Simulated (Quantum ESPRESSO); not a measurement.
# GeS₂: electron bands

A single layer of GeS₂ with a hexagonal cell, 2.8 Å from its lowest to its highest nuclei; a = 3.446 Å in the plane. The plot shows bands taken from a PBE calculation by Quantum ESPRESSO (a plane-wave cutoff of 1578 eV). Dots are the computed points. Zero is the top of the valence band.

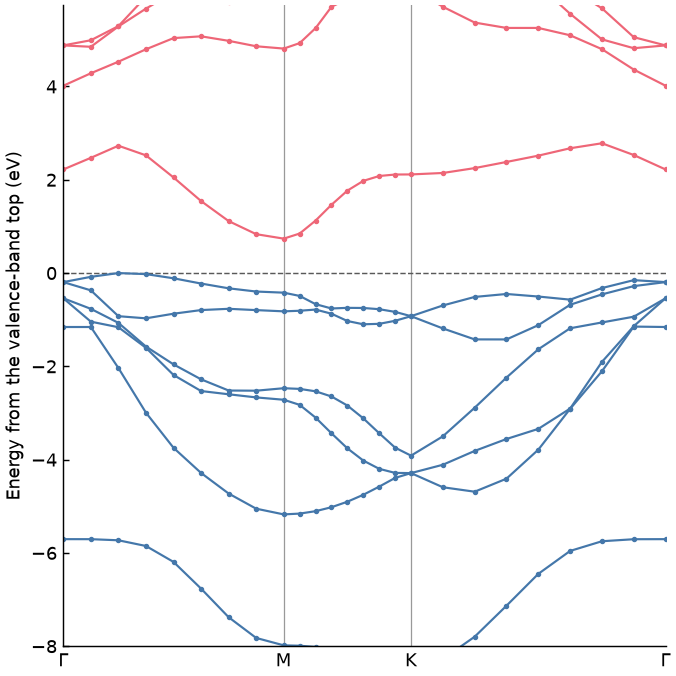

**Where on the path is the highest filled state?** Between Γ and M (about 25 % of the way from Γ).

**Where does the lowest empty state lie?** At M.

**Is the gap on this path direct, and how large is it?** Indirect, 0.74 eV; the smallest vertical gap is 1.16 eV.

PBE as a rule gives too small a gap, so the measured one is probably larger. The run leaves out spin–orbit coupling, which splits some of these bands by up to a few tenths of an eV.

Measured cost of this study's runs, whether or not they are used above (Quantum ESPRESSO's pw.x, PBE, GeS2, 3 atoms, cutoff 116 Ry), all on 4 MPI ranks of Arm Neoverse V1, shared host:

| run | k-mesh | wall time |
| --- | --- | --- |
| SCF | 12×12×1 | 50 s |
| bands at fixed density | – | 21 s |

Each time is that of one step. Some steps read the files of earlier runs, which need not all be listed here.

[This study's Quantum ESPRESSO runs used version 7.5.]
